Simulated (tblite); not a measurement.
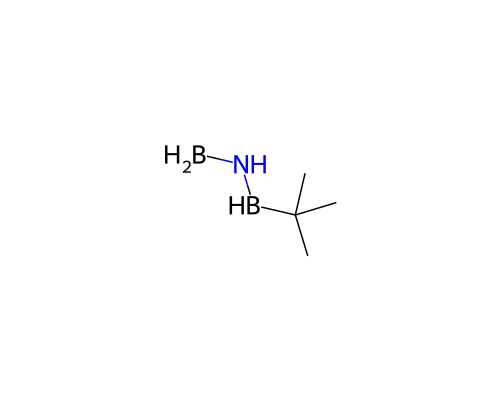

Figure made from data computed with tblite.

### Transcribe the drawing into SMILES.

BNBC(C)(C)C

### What is the molecular formula?

C4H13B2N.

The GFN2-xTB harmonic vibrations run behind this (20 atoms in its input) took 0.5 s of wall time on one thread of Arm Neoverse V2, with a peak memory of 0.18 GiB. The host was shared with other jobs.
